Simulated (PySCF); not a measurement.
**Atomic calculation, with input and output: Os**

- system: Os, configuration 1s2 2s2 2p6 3s2 3p6 3d10 4s2 4p6 4d10 4f14 5s2 5p6 5d6 6s2, multiplicity 5.
- method: unrestricted TPSS, jorge-DZP-DKH, spin-free X2C-1e, Gaussian nucleus (PySCF)

**The input**
```python
from pyscf import gto, scf, dft, mp, cc
import basis_set_exchange as bse
mol = gto.M(atom="Os 0 0 0", charge=0, spin=4, symmetry="D2h",
            basis=gto.basis.parse(bse.get_basis("jorge-DZP-DKH", elements=["Os"], fmt="nwchem", header=False)),
            nucmod="G")
mf = dft.UKS(mol, xc="TPSS").sfx2c1e()
mf.irrep_nelec = {'Ag': (12, 10), 'B1g': (3, 3), 'B2g': (3, 2), 'B3g': (3, 2), 'Au': (1, 1), 'B1u': (6, 6), 'B2u': (6, 6), 'B3u': (6, 6)}
mf.kernel()
```

The script is an equivalent of what the driver set up; the driver started from orbitals of its own, so the log can be shorter than this script's would be, and it computed the properties (radii, ⟨L²⟩, response) afterwards. It held the occupations shell by shell, which the script's counts by irreducible representation don't always enforce.

Launched within a batch (the task file carries these settings):
```bash
OMP_NUM_THREADS=1 python <driver script> TASK.json OUT
```

**The program's output (extracts)**
```
damping factor = 0
level_shift factor = 0
DIIS = <class 'pyscf.scf.diis.CDIIS'>
diis_start_cycle = 1
diis_space = 10
diis_damp = 0
SCF conv_tol = 1e-09
SCF conv_tol_grad = None
number electrons alpha = 40  beta = 36
XC functionals = TPSS
    J. Tao, J. P. Perdew, V. N. Staroverov, and G. E. Scuseria.,  Phys. Rev. Lett. 91, 146401 (2003)
    J. P. Perdew, J. Tao, V. N. Staroverov, and G. E. Scuseria.,  J. Chem. Phys. 120, 6898 (2004)
    J. Tao, J. P. Perdew, V. N. Staroverov, and G. E. Scuseria.,  Phys. Rev. Lett. 91, 146401 (2003)
    J. P. Perdew, J. Tao, V. N. Staroverov, and G. E. Scuseria.,  J. Chem. Phys. 120, 6898 (2004)
cycle= 1 E= -17167.7688305041  delta_E= -0.0242  |g|= 0.109  |ddm|= 0.775
cycle= 2 E= -17167.7696391908  delta_E= -0.000809  |g|= 0.0658  |ddm|= 0.141
cycle= 3 E= -17167.7704233669  delta_E= -0.000784  |g|= 0.00767  |ddm|= 0.0937
cycle= 4 E= -17167.7704550052  delta_E= -3.16e-05  |g|= 0.000995  |ddm|= 0.0269
cycle= 5 E= -17167.7704616716  delta_E= -6.67e-06  |g|= 0.000616  |ddm|= 0.0186
cycle= 6 E= -17167.7704658398  delta_E= -4.17e-06  |g|= 0.000154  |ddm|= 0.0287
cycle= 7 E= -17167.7704658553  delta_E= -1.55e-08  |g|= 1.5e-05  |ddm|= 0.00146
cycle= 8 E= -17167.7704658558  delta_E= -5.09e-10  |g|= 1.58e-06  |ddm|= 0.000365
converged SCF energy = -17167.7704658558  <S^2> = 6.0109866  2S+1 = 5.0043927
```

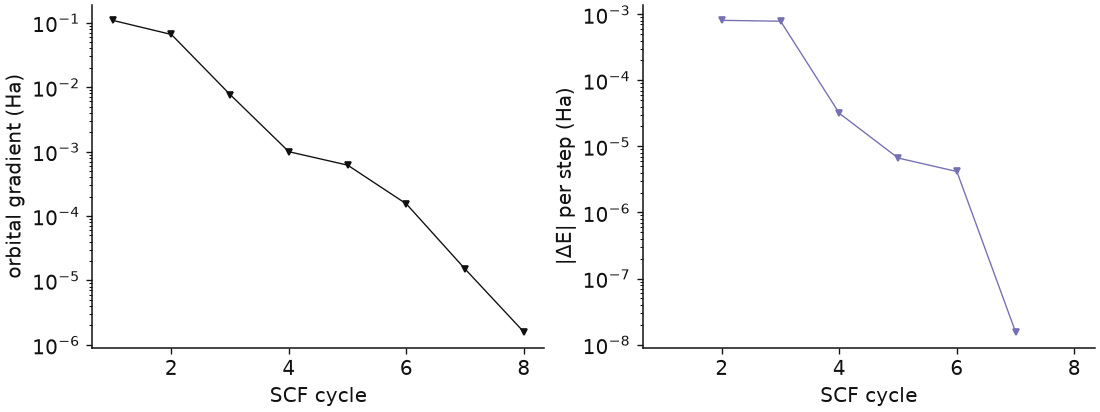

Figure 1. Convergence: orbital gradient and change of the energy from step to step (the smallest changes aren't drawn) against the SCF cycle. The residual falls at every step. It goes from 0.11 to 1.6×10⁻⁶ in 8 steps.

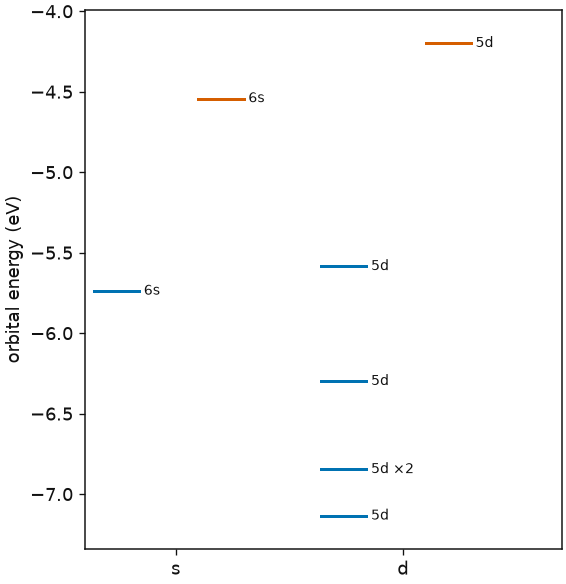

Figure 2. Orbital energies of the mean field, from the top down to −7.14 eV, by angular momentum, α spin at the left of each column and β at the right; ×n counts the orbitals under one label. The highest filled orbital is 5d β at −4.20 eV, the lowest empty one d β at −3.78 eV.

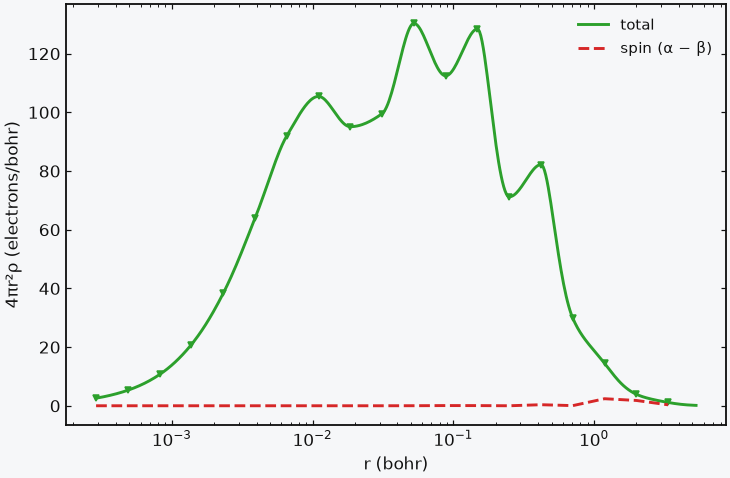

Figure 3. Spherically averaged radial density 4πr²ρ of the mean field and its spin part; markers are the stored points, which are sparse, and the line is a monotone interpolation between them. The largest stored value is 130 electrons/bohr at r = 0.052 bohr. Root-mean-square radii of the shells: 4d 0.550, 4f 0.600, 5s 1.10, 5p 1.24, 5d 1.98, 6s 3.41 bohr.

**Summary**

```
      quantity                                                            value
       outcome                                                        converged
  total energy                                              −17167.7705 hartree
          ⟨S²⟩                                                            6.011
          ⟨L²⟩                                                             6.05
SCF iterations                                                                8
      hardware  1 thread of Intel Xeon, 54 GiB of memory available, shared host
     wall time                                                            4.3 s
```

**Remarks**

Radii and densities are those of the two-component orbitals, without the picture-change correction, so the innermost s shells come out slightly too small (about 1 % for 1s near Z = 40, more for heavier atoms).
